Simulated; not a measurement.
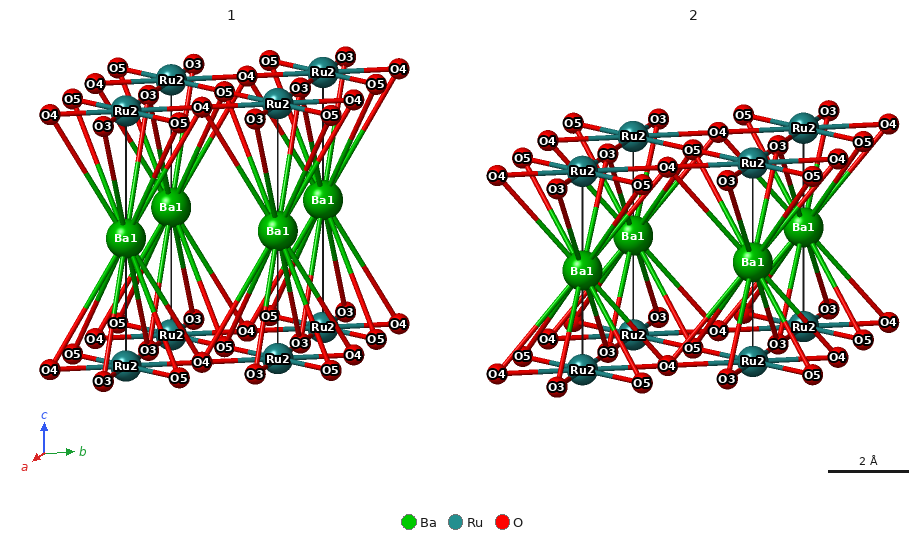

Two geometries of crystalline BaRuO3 (a generated structure, set up in P6/mmm) (coarse preliminary run), drawn at one scale. One is the start of a relaxation, the other its converged end. The picture is a ball-and-stick view of the cell of the calculation, seen slightly off an axis.

The calculation used DFT PBE, scalar-relativistic, plane waves, PAW. Set-up: plane-wave cutoff 420 eV; k-point mesh 6 × 6 × 4; occupations gaussian; smearing width 0.1 eV; collinear spin; cell and atoms relaxed; force threshold 0.04 eV/Å; at most 70 steps.

Q: Which of the two is the end point?

A: Structure 2 is the relaxed one. After 9 accepted moves (12 points after the start) the energy has fallen by 1.872 eV per cell of the calculation. All forces vanish by symmetry, so only the cell relaxes. Pressure: 18.99 GPa at the start and 0.02 GPa at the end. At 3 points the geometry stayed and the basis and grid were re-selected for the new cell (energy shift of 91.5 meV per cell of the calculation at most each time). The atoms keep their places relative to the cell (all moves are under 0.005 Å). Cell: a = b 3.921 → 4.399 Å (+12.2 %), c 6.557 → 5.100 Å (−22.2 %). Volume −2.1 %. Among the contacts that change: Ba1–Ru2 3.278 → 2.550 Å, Ba1–O3 3.820 → 3.368 Å, Ru2–O3 1.961 → 2.199 Å. The space group stays P6/mmm (No. 191). The program noted that the starting moments weren't kept. The run may lie on a higher electronic state than the lowest, so the end point isn't shown to be the ground-state structure. The run took 74 s on 1 thread of Intel(R) Xeon(R) 6975P-C (Granite Rapids) (shared host), peak memory 0.48 GiB.
